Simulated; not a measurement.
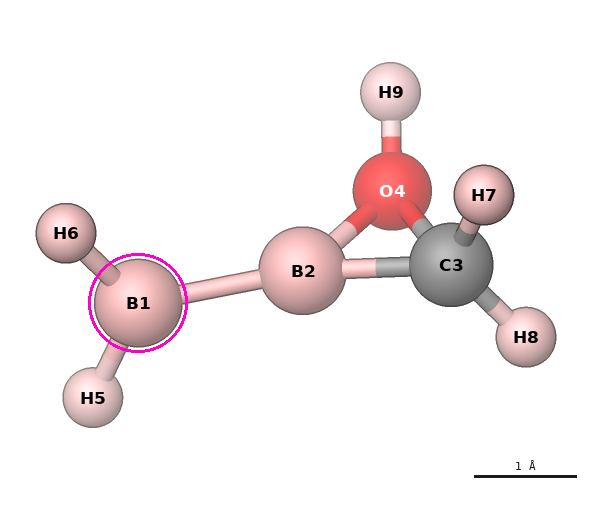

Orthographic view. Distant atoms are faded towards the background colour. Charge +1, singlet. Computed geometry: PBE0-D4/def2-TZVP optimisation. No frequency run is at hand to confirm it as a minimum.

### Name the neighbours of the circled atom.

The circled atom is B1; it is bonded to B2, H5, H6.

### What is the shortest path along bonds from the circled atom to H8?

B1–B2–C3–H8, 3 bonds; through space the two are 3.84 Å apart.

### Of C3 and O4, which is nearer the viewer?

C3; the bond to O4 points away from the viewer, so it looks shorter than its 1.54 Å.

Time and hardware: the PBE0-D4/def2-TZVP run behind this (9 atoms in its input) took 15 s on 2 threads of Intel Xeon 6975P-C. The host was shared, and the program was a development build.
